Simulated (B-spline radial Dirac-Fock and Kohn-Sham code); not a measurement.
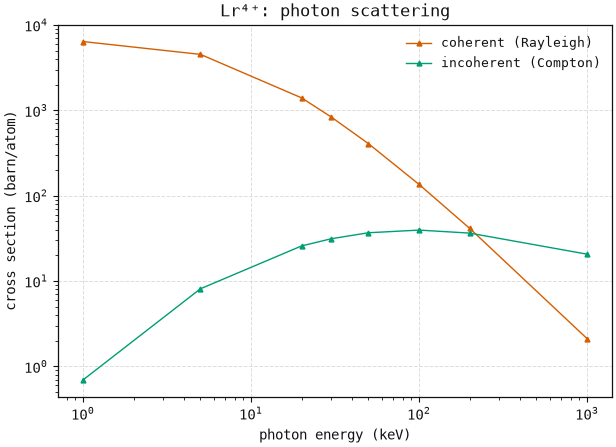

Coherent and incoherent photon scattering cross sections against photon energy, computed at the marked points and joined by straight lines. Species: Lr⁴⁺, configuration [Rn] 5f13. Level of theory: Thomson × f² and Klein–Nishina × S on Dirac–Fock densities, without anomalous dispersion; calculated with a B-spline radial atomic code.

What are the two cross sections at 100.0 keV?

Answer. Coherent 135 b, incoherent 39.4 b.

Where does Compton scattering overtake Rayleigh scattering?

Answer. Between 200 keV and 1.00 MeV.
